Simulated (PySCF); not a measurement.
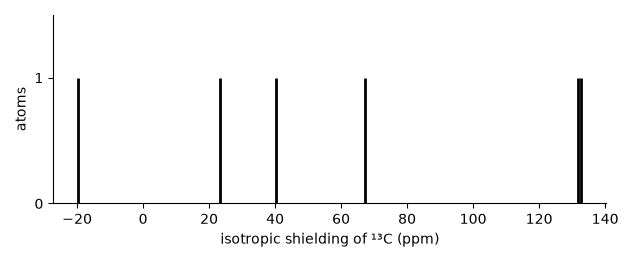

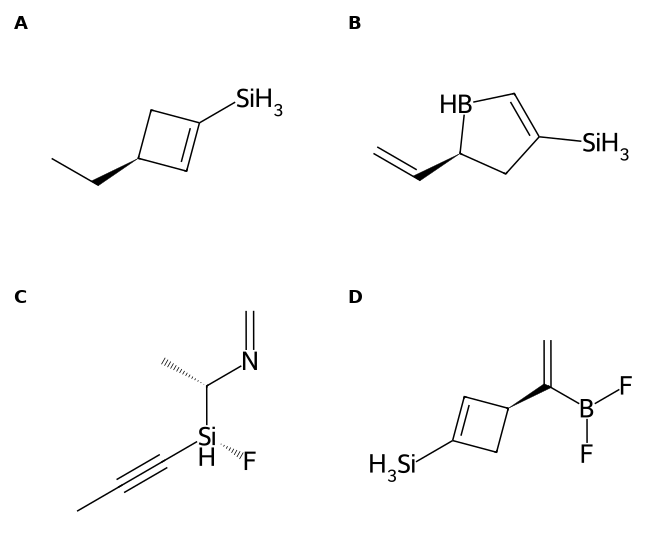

The sticks are computed shieldings of one of the molecules, for one fixed geometry (GFN2-xTB) with near-equal lines merged to their mean. Low shielding means a high chemical shift. Method: GIAO PBE0/pcSseg-1 NMR shielding, non-relativistic, gas phase (PySCF 2.14.0).

Which molecule gives this pattern?

B, `C=C[C@H]1BC=C([SiH3])C1`. Its 6 C atoms give lines at −19.6, 23.2, 40.1, 67.3, 131.9, 132.7 ppm.

The geometry is semi-empirical. Around B, Si such bond lengths and angles can be off by a tenth of an ångström or more and by several degrees, and values that hang on the shape move with them.

Timing: 4 timed runs behind this (PBE0/pcSseg-1 NMR shielding; inputs of 19 atoms) took 53 to 85 s of wall time each, on one thread of Arm Neoverse N1. The hosts were shared, so the times are rough.
